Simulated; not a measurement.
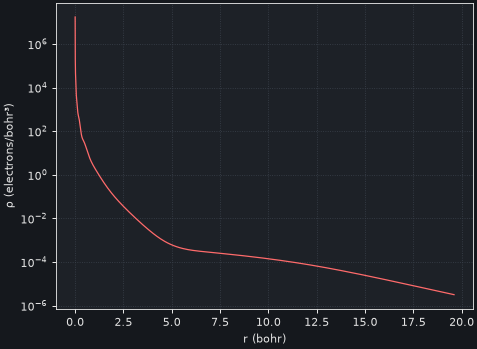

System: the neutral tennessine atom, configuration [Rn] 5f14 6d10 6f2 7s2 7p3. Method: scalar-relativistic Kohn-Sham, PBE, spin-unpolarised, spherical densities, finite nucleus; computed with the in-house radial solver.

```
Z 117
configuration [Rn] 5f14 6d10 7s2 7p3 6f2 7d0 7f0
relativity scalar-relativistic
functional pbe,pbe
spin unpolarised
nucleus finite rms 6.1289 fm
c 137.035999084
```

Launched within a batch that task.json describes:
```bash
python run_ks.py task.json out
```

The plot shows the electron density ρ(r) on a logarithmic scale.

> Describe it and give its main numbers.

The density falls from 1.7×10⁷ electrons/bohr³ at the inner end (r = 0.00043 bohr) to 0.001 at r = 4.54 bohr, a common measure of the size of an atom or ion. The highest occupied orbital, 6f (⟨r⟩ = 9.47 bohr, −0.526 eV), is also the most diffuse and sets the fall-off far out: over the last part drawn ln ρ falls by 0.45 per bohr, against 2√(−2ε) = 0.39 for the pure exponential. The steps in the slope mark the shells; the radial density has its minima at 0.011, 0.051, 0.14, 0.37 and 5.9 bohr.

Time and hardware: the run behind this took 0.34 s on one thread of Arm Neoverse N1. The host was shared with other jobs, which can slow a run.
